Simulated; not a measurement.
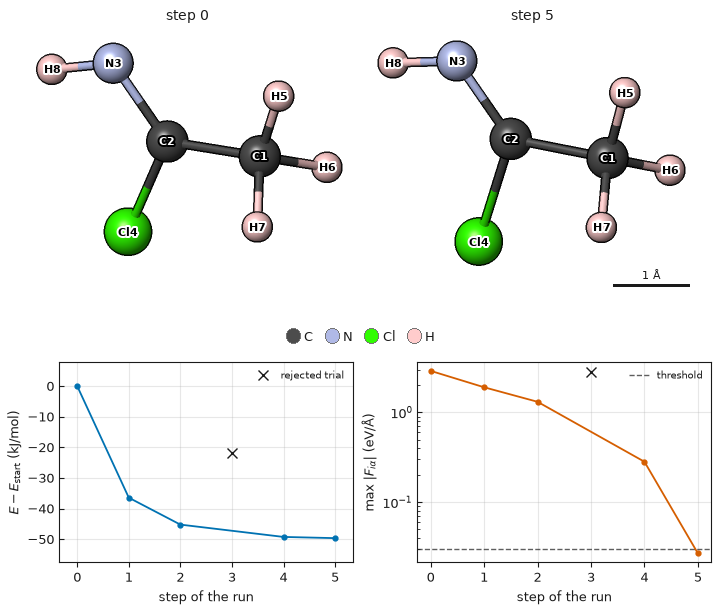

First and last geometry of a relaxation of C2H4ClN (coarse preliminary run), with the history of the run. A ball-and-stick model, seen from a free direction.

The start comes from a force field.

Theory: RKS PBE-D4/def2-SVP. (force threshold 0.03 eV/Å; at most 200 steps)

> Did the run converge, and what did it change?

It converged. The energy falls by 49.6 kJ/mol in 4 accepted moves (5 points after the start). The largest force component goes from 2.9 to 0.027 eV/Å. The line search rejected the trial step at point 3 of the run, counted from 0. The atom that moves furthest after the best rigid fit is Cl4 (0.17 Å). Largest moves by element: Cl 0.17 Å, H 0.10 Å, N 0.06 Å, C 0.05 Å. Near-neighbour distances that change, for instance: C2–Cl4 1.652 → 1.810 Å, C1–H6 1.165 → 1.108 Å, C1–H5 1.049 → 1.105 Å, N3–H8 0.984 → 1.031 Å. Among the angles between lasting bonds that change: C1–C2–Cl4 119.5° → 112.0°, C2–C1–H5 114.6° → 109.2°, N3–C2–Cl4 118.2° → 123.2°. Cost: 7.5 s on 2 threads of Arm Neoverse V2, on a shared host.
